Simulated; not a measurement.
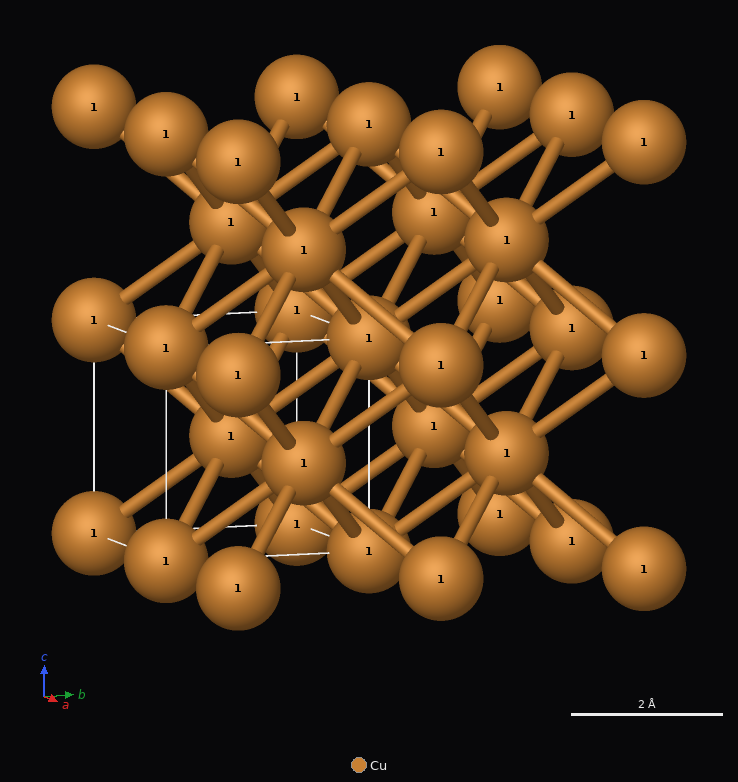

**Figure 1.** The structure (ball-and-stick view of the cell 2 times as large as that of the calculation, set on its symmetry axes, repeated 2 × 2 × 2, seen slightly off an axis; atoms are numbered from 1 in the order of the input).

# Single-point calculation, with input and output: Cu

Cu (1 atom in the cell), computed with DFT PBE, scalar-relativistic, plane waves, PAW, no spin polarisation.

The structure was built on a prototype by a generator; it need not be a known phase. Figures and captions count atoms from 1; the log counts them from 0 in places.

Input:
```yaml
crystal:
  lattice:
    - [-1.4326306573, 1.4326306573, 1.4326306573]
    - [1.4326306573, -1.4326306573, 1.4326306573]
    - [1.4326306573, 1.4326306573, -1.4326306573]
  atoms:
    - { symbol: Cu, position: [0.0, 0.0, 0.0] }
basis:
  ecutwfc: 600
  ecutrho_ratio: 5
kpoints:
  mp_grid: { grid: [10, 10, 10] }
hamiltonian:
  xc: pbe
scf:
  occupations: { method: gaussian, width: 0.05 }
output:
  forces: true
  stress: true
  eigenvalues: true
```

Run on 4 threads of an Arm (aarch64) CPU, shared host.

Log:
```
Engine: dft, aarch64-unknown-linux-gnu
Pseudopotentials: kind: paw
Pseudopotential: Cu, paw, valence charge 19, recommended cutoff 420 eV (normal), Cu.paw
Functional definition: PBE
  parameter kappa = 0.804
  parameter beta = 0.06672455060314922
  exchange = pbe_x(kappa = kappa, mu = beta*pi^2/3)
  correlation = pbe_c(beta = beta)
Crystal: 1 atoms, lattice volume = 11.761 Å³
Basis set: ecut = 600 eV, 381 PW (Γ), exchange–correlation on 48×48×48 points (8 copies of the dense FFT grid, shifted against one another)
Bands: 14, of which v1, the nominal top of the filled ones, is band 10 counted from 1 (9 counted from 0)
Symmetry: 48 space group operations
Space group: Im-3m (ITA 229), of the structure as read, at distance tolerance 2.3e-5 Å
k-points: 47 of 1000
Non-local potential: Cu, projectors of the file, l = 0: 3, l = 1: 2, l = 2: 3, l = 3: 1
PAW form: soft (Blöchl's): semilocal exchange-correlation on the pseudo side does not see the compensation charge
PAW one-centre angular grid: Cu, 590 points (default); XC on 64 Gauss nodes
Initial density: superposition of atomic densities (neutral atoms: chi_scale 0, normalization atom), corrected by the library's trained network
Initial wavefunctions: pseudopotential atomic-orbital guess
Functional: x = pbe(κ = 0.804, μ = 0.2195149727645171), c = pbe(β = 0.06672455060314922)
SCF iter   1: F=—  HF=-6625.116057 eV  |F-HF|=—  |Δ(HF+E_count)|=         —  Δρ=2.28e-3  dr2=2.42e-4  ethr=1.77e-3  ⟨swp⟩=5.4  Hψ=3321  notcnv=0
preconditioner: auto → none  [metal: Δε(μ)=0.055 eV  Ē_g=17.254 eV  σ=0.050 eV  W_gap=0.45  n_scr=0 (ndim 8)  ℏωp=35.9 eV  f_vac=0.000  D(μ)=0.82/eV (n_scr^D=12)]
SCF iter   2: F=—  HF=-6625.116058 eV  |F-HF|=—  |Δ(HF+E_count)|=   1.62e-6  Δρ=1.00e-3  dr2=3.07e-5  ethr=1.27e-6  ⟨swp⟩=2.8  Hψ=1465  notcnv=0
SCF iter   3: F=—  HF=-6625.116081 eV  |F-HF|=—  |Δ(HF+E_count)|=   2.29e-5  Δρ=3.79e-4  dr2=3.38e-6  ethr=1.62e-7  ⟨swp⟩=1.9  Hψ=896  notcnv=0
iter 4 did not close the SCF: its close was put off for the readings that it lacked (scf_convergence_deferred on its scf_iter line)
SCF iter   4: F=-6625.116084 eV  HF=-6625.116084 eV  |F-HF|=2.38e-8  |Δ(HF+E_count)|=   3.13e-6  Δρ=2.76e-5  dr2=3.36e-8  ethr=1.78e-8  ⟨swp⟩=2.0  Hψ=896  notcnv=0
iter 5 did not close the SCF: its close was put off for the readings that it lacked (scf_convergence_deferred on its scf_iter line)
SCF iter   5: F=-6625.116084 eV  HF=-6625.116084 eV  |F-HF|=8.64e-11  |Δ(HF+E_count)|=   2.80e-8  Δρ=1.51e-6  dr2=5.26e-11  ethr=1.77e-10  ⟨swp⟩=2.6  Hψ=1106  notcnv=0
SCF iter   6: F=-6625.116084 eV  HF=-6625.116084 eV  |F-HF|=9.09e-13  |Δ(HF+E_count)|=  5.00e-11  Δρ=1.96e-7  dr2=7.03e-13  ethr=1.00e-12  ⟨swp⟩=2.0  Hψ=1957  notcnv=0
SCF 1 converged in 6 iterations: F = -6625.116084 eV  dr2 = 7.03e-13
  greatest PAW one-centre occupation: 1.000 electrons in one spin orbital (limit 2), on the Cu atom at site 0 (counted from 0), in its partial waves of l = 0
SCF converged after 6 iterations
Free energy (F): -6625.116084 eV
Harris-Foulkes:  -6625.116084 eV  (|F-HF|=9.09e-13)
Internal energy: -6625.115070 eV  (E = F + TS)
E sigma→0 (E₀):  -6625.115577 eV
Entropy (-TS):   -0.001014 eV (-1.014 meV/atom)
Fermi energy:    16.885763 eV
--- Per-component energies (eV) ---
  E_band       = -358.267100
  E_kinetic    = 299.835199
  E_local      = -4042.421068  (includes V_loc(G=0)·N_el)
  E_nonlocal   = 390.529522
  E_hartree    = 1781.100907
  E_xc         = -89.579081
  E_vxc        = -115.604837  (∫ρ·V_xc dr)
  E_paw        = -1663.358966  (= ΣΔE_a)
  E_vpaw       = -452.807795  (= ΣTr[D̂ρ^β])
  E_aug_tail   = 0.000073  (compensation charges beyond the density's cutoff)
  E_ewald      = -3301.221656
  E_smearing   = -0.001014  (= −TS)
  E_closure    = 0.000000  (closes the sum)
  Σ components = -6625.116084   (vs F -6625.116084, Δ=0.00e0)
--- Forces (eV/Å), atoms counted from 1 ---
  atom   1  Cu    -0.00000000     0.00000000     0.00000000
  max |Σ_I F_I| component: 9.04e-32 eV/Å
--- Stress (GPa, compression-positive) ---
        2.692058      -0.000000      -0.000000
        0.000000       2.692058       0.000000
        0.000000       0.000000       2.692058
  P = ⅓ Tr σ = 2.6921 GPa (26.921 kbar)
--- Band table (eV; the first three rows and the last of 47) ---
  k-point 0: bands = ["-95.7581", "-53.0660", "-53.0660", "-53.0660", "7.4169", "13.7438", "13.7438", "13.7438", "14.7710", "14.7710", "41.9708", "41.9708", "41.9708", "45.0629"]
  k-point 1: bands = ["-95.7566", "-53.0768", "-53.0699", "-53.0659", "7.8020", "13.6723", "13.7378", "13.8920", "14.7058", "14.7769", "38.3838", "40.7294", "41.1188", "42.1802"]
  k-point 2: bands = ["-95.7528", "-53.1051", "-53.0801", "-53.0656", "8.9065", "13.4879", "13.6898", "14.2978", "14.6168", "14.7968", "33.0042", "38.1996", "39.0996", "39.8609"]
  k-point 46: bands = ["-95.7304", "-53.1518", "-53.1518", "-53.1518", "12.1929", "12.1929", "15.3439", "15.3439", "15.3439", "25.0173", "25.0173", "25.0173", "30.4783", "30.4783"]
```

Key numbers:

```json
{"quantity": "outcome", "value": "converged"}
{"quantity": "space group (tolerance 0.01 Å)", "value": "Im-3m (229)"}
{"quantity": "electrons treated", "value": "19"}
{"quantity": "free energy", "value": "−6625.1161 eV"}
{"quantity": "Fermi energy", "value": "16.886 eV"}
{"quantity": "gap on the k-point mesh", "value": "none (metallic)"}
{"quantity": "pressure", "value": "2.69 GPa"}
{"quantity": "largest force (length of the vector)", "value": "under 0.001 eV/Å"}
{"quantity": "wall time", "value": "0.67 s (CPU time 1.2 s)"}
{"quantity": "peak memory", "value": "0.27 GiB"}
```
